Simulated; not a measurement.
## Photoemission of Ca on a BP sheet in every 8 sites

What would XPS and angle-resolved spectra of Ca on a BP sheet in every 8 sites look like?

Main program and level: unnamed code; DFT, PBEsol, plane-wave PAW, default files, scalar-relativistic.

**1. Set-up**

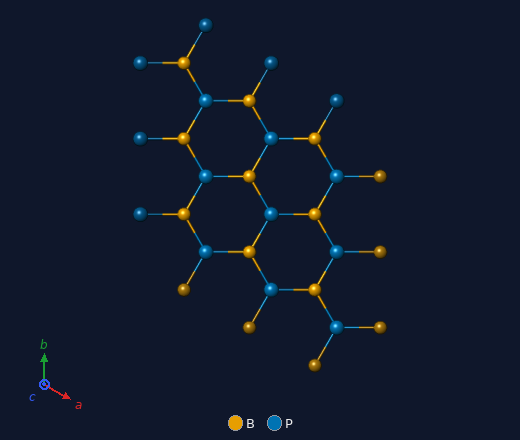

The cell as given, from above (boron orange, phosphorus blue). 3×3×1 cells are drawn. Some periodic images of atoms are drawn too.

The cell holds 2 atoms: 1 B and 1 P. Cell: a = 3.210 Å, b = 3.210 Å, c = 16.000 Å, α = 90.0°, β = 90.0°, γ = 120.0°. It derives from BP. Vacuum lies along c.

**2. The plain sheet**

The plain sheet, as typed and not relaxed, is the reference.

The input, input.yaml:

```yaml
crystal:
  lattice:
    - [3.21, 0.0, 0.0]
    - [-1.605, 2.7799415461, 0.0]
    - [0.0, 0.0, 16.0]
  atoms:
    - { symbol: B, position: [0.3333333333, 0.6666666667, 0.5] }
    - { symbol: P, position: [0.6666666667, 0.3333333333, 0.5] }
kpoints:
  mp_grid: { grid: [24, 24, 1] }
  band_path:
    path:
      - [0.3333333333333, 0.3333333333333, 0.0]
      - [0.0, 0.0, 0.0]
      - [0.5, 0.0, 0.0]
      - [0.3333333333333, 0.3333333333333, 0.0]
    npoints: 20
scf:
  occupations: { method: fermi_dirac, width: 0.03 }
  n_extra_bands: 8
hamiltonian:
  xc: pbesol
  pseudopotentials: { kind: paw }
output:
  forces: true
  write_potential: true
  volumetric_format: []
  efg: { contact_densities: true }
  dos:
    projected: true
    de: 0.05
    e_range: [-30, 12]
    method: { smearing: { sigma: 0.1, scheme: gaussian } }
  fatbands: true
```

Started as:

```sh
dft run input.yaml --threads 4 --pin off --max-ram 6144MiB --backend cpu --events-out ev --progress --plain --runs-dir out
```

Numbers of over 12 decimals in the logs are rounded to 6 here.

The program printed:

```text
scf.n_extra_bands = 8 over 4 filled bands (N_el = 8.0): the run solves 12 bands
Engine: dft, aarch64-unknown-linux-gnu
Pseudopotentials: kind: paw
Pseudopotential: B, paw, valence charge 3, recommended cutoff 420 eV (normal), B.paw
Pseudopotential: P, paw, valence charge 5, recommended cutoff 420 eV (normal), P.paw
Functional definition: PBEsol
  exchange = pbesol_x
  correlation = pbesol_c
Crystal: 2 atoms, lattice volume = 142.778 Å³
Basis set: ecut = 420 eV, 2825 PW (Γ), exchange–correlation on 48×48×216 points (8 copies of the dense FFT grid, shifted against one another)
Bands: 12, of which v1, the nominal top of the filled ones, is band 4 counted from 1 (3 counted from 0)
Symmetry: 12 space group operations
Space group: P-6m2 (ITA 187), of the structure as read, at distance tolerance 5.2e-5 Å
k-points: 61 of 576 (time reversal used)
Non-local potential: B, projectors of the file, l = 0: 2, l = 1: 2, l = 2: 1
Non-local potential: P, projectors of the file, l = 0: 2, l = 1: 2, l = 2: 2
PAW form: soft (Blöchl's): semilocal exchange-correlation on the pseudo side does not see the compensation charge
PAW frozen core: B, regenerated for the run's functional, and the local potential with it (the file was generated under x = pbe(κ = 0.804, μ = 0.219515), c = pbe(β = 0.066725))
PAW frozen core: P, regenerated for the run's functional, and the local potential with it (the file was generated under x = pbe(κ = 0.804, μ = 0.219515), c = pbe(β = 0.066725))
PAW one-centre angular grid: B, 110 points (default); XC on 64 Gauss nodes
PAW one-centre angular grid: P, 110 points (default); XC on 64 Gauss nodes
Initial density: superposition of atomic densities (neutral atoms: chi_scale 0, normalization atom), corrected by the library's trained network
Initial wavefunctions: pseudopotential atomic-orbital guess
Functional: x = pbesol(κ = 0.804, μ = 0.123457), c = pbesol(β = 0.046)
SCF iter   1: F=—  HF=-892.619367 eV  |F-HF|=—  |Δ(HF+E_count)|=         —  Δρ=1.40e-3  dr2=2.62e-3  ethr=1.77e-3  ⟨swp⟩=6.9  Hψ=6389  notcnv=0  defer=11
preconditioner: auto → none  [insulator: Δε(μ)=0.846 eV  Ē_g=12.975 eV  σ=0.030 eV  W_gap=1.00  n_scr=8 (ndim 8)  ℏωp=8.8 eV  f_vac=0.700  D(μ)=0.00/eV (n_scr^D=0)  ε∞_Penn≈1.5]
SCF iter   2: F=—  HF=-892.621486 eV  |F-HF|=—  |Δ(HF+E_count)|=   2.12e-3  Δρ=6.02e-4  dr2=4.78e-4  ethr=3.28e-5  ⟨swp⟩=3.0  Hψ=1887  notcnv=0  defer=138
SCF iter   3: F=—  HF=-892.621938 eV  |F-HF|=—  |Δ(HF+E_count)|=   4.52e-4  Δρ=1.40e-4  dr2=3.85e-5  ethr=5.97e-6  ⟨swp⟩=2.8  Hψ=1148  notcnv=0  defer=138
SCF iter   4: F=—  HF=-892.621940 eV  |F-HF|=—  |Δ(HF+E_count)|=   1.68e-6  Δρ=5.20e-5  dr2=3.88e-6  ethr=4.82e-7  ⟨swp⟩=2.3  Hψ=823  notcnv=0  defer=138
SCF iter   5: F=—  HF=-892.621943 eV  |F-HF|=—  |Δ(HF+E_count)|=   2.98e-6  Δρ=1.81e-5  dr2=4.90e-7  ethr=4.85e-8  ⟨swp⟩=2.0  Hψ=1046  notcnv=0  defer=138
iter 6 met the thresholds in force, and the SCF goes on: an eigenvalue changes by 42.14 meV, over its tolerance of 10.00 meV (output.eigenvalues, Limitations)
SCF iter   6: F=-892.621944 eV  HF=-892.621944 eV  |F-HF|=9.29e-8  |Δ(HF+E_count)|=   9.55e-7  Δρ=3.09e-6  dr2=1.06e-8  ethr=1.25e-9  ⟨swp⟩=17.7  Hψ=6362  notcnv=0
SCF iter   7: F=-892.621944 eV  HF=-892.621944 eV  |F-HF|=5.64e-10  |Δ(HF+E_count)|=   9.64e-8  Δρ=1.48e-6  dr2=3.02e-9  ethr=1.33e-10  ⟨swp⟩=11.2  Hψ=4920  notcnv=0
SCF 1 converged in 7 iterations: F = -892.621944 eV  dr2 = 3.02e-9
  greatest PAW one-centre occupation: 0.774 electrons in one spin orbital (limit 2), on the P atom at site 1 (counted from 0), in its partial waves of l = 0
NSCF: frozen V_eff on 61 k-points
SCF converged after 7 iterations
an eigenvalue changed by more than its tolerance at an iteration that met the thresholds in force, so the SCF went on 1 time: the last check found none over its tolerance
Free energy (F): -892.621944 eV
Harris-Foulkes:  -892.621944 eV  (|F-HF|=5.64e-10)
Internal energy: -892.621944 eV  (E = F + TS)
E sigma→0 (E₀):  -892.621944 eV
Fermi energy:    -2.424644 eV
--- Per-component energies (eV) ---
  E_band       = -71.040621
  E_kinetic    = 118.343722
  E_local      = -1423.246427  (includes V_loc(G=0)·N_el)
  E_nonlocal   = 46.171944
  E_hartree    = 647.887804
  E_xc         = -92.179033
  E_vxc        = -97.617579  (∫ρ·V_xc dr)
  E_paw        = -629.759393  (= ΣΔE_a)
  E_vpaw       = -10.467501  (= ΣTr[D̂ρ^β])
  E_aug_tail   = 0.000000  (compensation charges beyond the density's cutoff)
  E_ewald      = 440.098631
  E_core_change = 0.060807  (= ΣΔE_core)
  E_smearing   = -0.000000  (= −TS)
  E_closure    = -0.000000  (closes the sum)
  Σ components = -892.621944   (vs F -892.621944, Δ=0.00e0)
--- Forces (eV/Å), atoms counted from 1 ---
  atom   1  B      0.00000000    -0.00000000     0.00000000
  atom   2  P     -0.00000000    -0.00000000     0.00000000
  max |Σ_I F_I| component: 3.70e-16 eV/Å
--- PAW observables at the nuclei: V_zz in 10²¹ V/m², potentials from the cell's mean, atoms counted from 1 ---
  atom   1  B  V_zz =    +1.800508   η = 0.0000   by run symmetry: allowed
            electrostatic potential = -313.010489 V   contact ρ = 481.966807 e/Å³
  atom   2  P  V_zz =    +1.270894   η = 0.0000   by run symmetry: allowed
            electrostatic potential = -1483.097972 V   contact ρ = 15957.157475 e/Å³
--- Band table (eV; the first three rows and the last of 61) ---
  k-point 0: bands = [-16.5489, -7.0380, -4.4974, -4.4974, 0.9724, 1.7611, 1.7611, 2.2262, ... 4 higher]
  k-point 1: bands = [-16.5224, -7.0092, -4.6398, -4.5521, 1.0019, 1.7082, 1.8720, 2.2591, ... 4 higher]
  k-point 2: bands = [-16.4431, -6.9229, -5.0349, -4.7042, 1.0854, 1.5780, 2.1924, 2.3577, ... 4 higher]
  k-point 60: bands = [-13.1043, -10.7442, -9.1731, -2.8586, -1.9903, 3.4272, 4.4368, 5.5113, ... 4 higher]
```

Wall time 7.7 s (4 threads of Arm Neoverse V2, shared host); peak memory 0.51 GiB.

Reading the cycles: dr2 is the Hartree energy of the density residual (eV), the measure of convergence; HF is the Harris–Foulkes estimate of the energy, which meets the free energy F at convergence.

This step gave:

- free energy: -892.6219 eV
- Fermi energy: -2.425 eV
- gap by band count: 0.8683 eV
- symmetry operations: 12
- zero of energy: Fermi level
- share of occupied states in no projected shell: 0.0108 of the occupied states in the window
- DOS at the Fermi level: 0 states/eV/cell
- gap on the path: 0.868 eV
- ionisation potential, upper face: 5.173 eV
- upper vacuum level less the lowest empty level (Kohn–Sham affinity): 4.305 eV
- ionisation potential, lower face: 5.173 eV

The electronic bands at the labelled points (eV, zero at the Fermi level; v1 is the highest filled band, c1 the lowest empty one):

```csv
point,v4,v3,v2,v1,c1,c2,c3,c4
K,-10.68,-8.32,-6.75,-0.43,0.43,5.85,6.86,7.94
Γ,-14.12,-4.61,-2.07,-2.07,3.40,4.19,4.19,4.65
M,-11.32,-8.77,-4.08,-1.50,1.00,2.36,7.44,8.42
K,-10.68,-8.32,-6.75,-0.43,0.43,5.85,6.86,7.94
```

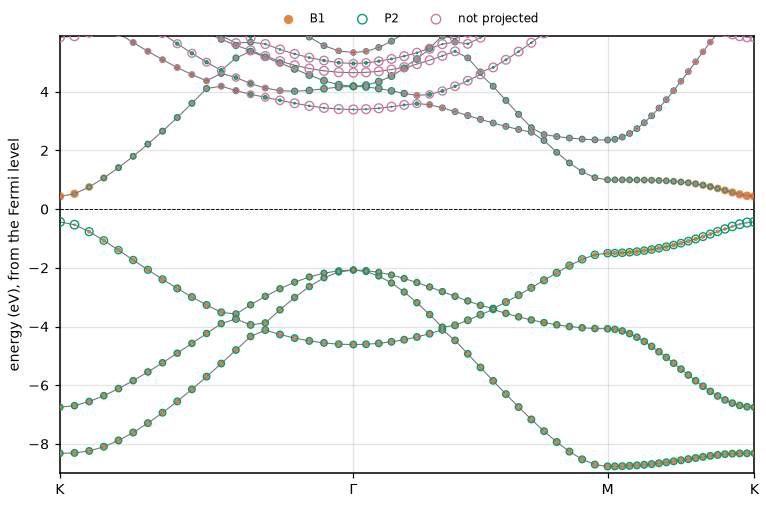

Electronic bands along the path; dots are coloured as in the legend, and their area grows with the weight.

This run's widths, added to any smearing of the DOS itself: Gaussian 0.3 eV, Lorentzian 0.05 eV plus 0.05 an eV of depth. Intensity against binding energy, zero at the Fermi level; values in % of the maximum within 13 eV:

| binding energy (eV) | 21.2 eV | 100 eV | 1486.7 eV | 2984.3 eV | 9251.7 eV |
| --- | --- | --- | --- | --- | --- |
| 0 | 1.54 | 2.18 | 0.991 | 0.627 | 0.395 |
| 2 | 50.8 | 56.8 | 19.5 | 9.37 | 3.00 |
| 4 | 99.0 | 98.8 | 36.2 | 19.9 | 9.56 |
| 6 | 38.7 | 49.1 | 24.2 | 17.0 | 12.2 |
| 8 | 33.8 | 67.6 | 33.9 | 23.9 | 16.9 |
| 10 | 3.53 | 10.6 | 13.2 | 12.7 | 12.4 |
| 12 | - | 58.8 | 85.4 | 84.4 | 83.7 |
| 14 | - | 35.5 | 47.6 | 46.5 | 45.5 |

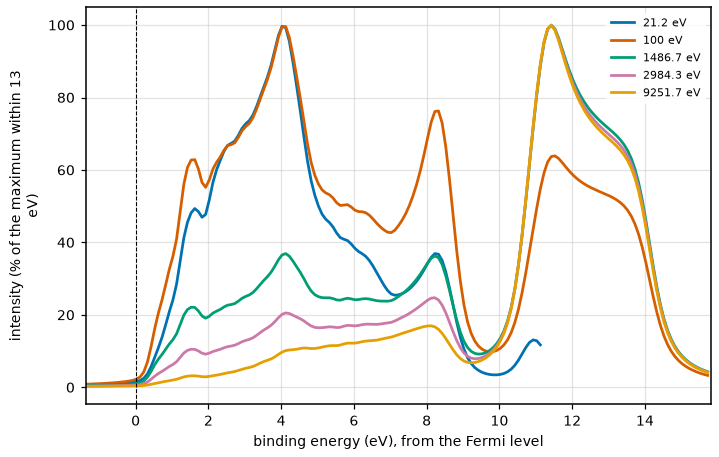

Intensity against binding energy.

From the valence-band maximum. The planar mean, electrostatic potential by z:

| z (Å) | planar mean, electrostatic potential (eV) |
| --- | --- |
| 0 | 5.17 |
| 2 | 5.17 |
| 4 | 5.17 |
| 6 | 4.99 |
| 8 | -20.5 |
| 10 | 4.99 |
| 12 | 5.17 |
| 14 | 5.17 |

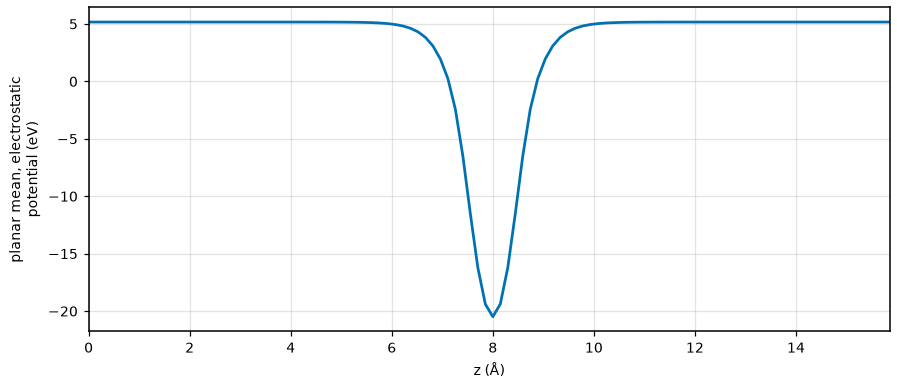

Planar mean, electrostatic potential against z.

The spectra weight each projected shell by its atomic cross section (Dirac–Hartree–Slater) and angular factor, for linear light with the analyser at 0° from the polarisation. Broadening, on top of any smearing of the DOS itself: a Gaussian of 0.3 eV and a Lorentzian of 0.05 eV plus 0.05 times the binding energy (full widths), Fermi edge at 300 K. Each atom is damped by exp[−depth/(λ cos θ)], θ = 45° from the normal, λ from the universal curve. Curves are cut 10 eV under the photon energy, above any shell that the free atom's threshold puts out of reach, or at the lower edge of the window: 11.2 eV at 21.2 eV, 15.8 eV at 100 eV, 15.8 eV at 1486.7 eV, 15.8 eV at 2984.3 eV and 15.8 eV at 9251.7 eV. Dipole terms alone, which is rough above 3 keV; no background, satellites or final-state effects.

How the area divides among the shells (%):

| shell | 21.2 eV | 100 eV | 1486.7 eV | 2984.3 eV | 9251.7 eV |
| --- | --- | --- | --- | --- | --- |
| B 2s | 8.7 | 19.1 | 9.7 | 7.7 | 5.1 |
| B 2p | 67.0 | 10.4 | 0.2 | 0.1 | 0.0 |
| P 3s | 0.4 | 19.4 | 62.5 | 76.9 | 90.1 |
| P 3p | 23.9 | 51.1 | 27.6 | 15.3 | 4.8 |

Cross sections used, in Mb an electron:

```csv
shell,21.2 eV,100 eV,1486.7 eV,2984.3 eV,9251.7 eV
B 2s,0.80,0.12,1.4e-4,1.8e-5,5.0e-7
B 2p,1.6,0.027,2.4e-6,1.5e-7,1.4e-9
P 3s,0.075,0.097,7.5e-4,1.4e-4,7.2e-6
P 3p,0.40,0.10,1.6e-4,1.6e-5,2.9e-7
```

[end of part 1 of 4]

[Logs are printed without paths, hosts, clocks, repeated set-up lines and the standing remarks that a program may print on its own settings, such as how far it seeks lower states.]

[Hosts, paths, dates, database ids (printed as entryN), source tags and the programs' standing remarks are cut or masked in the printed files.]

[Maps of the electrostatic potential energy from the program leave out the sawtooth potential of an applied field or a dipole correction, so their vacuum need not be flat; work functions include it.]
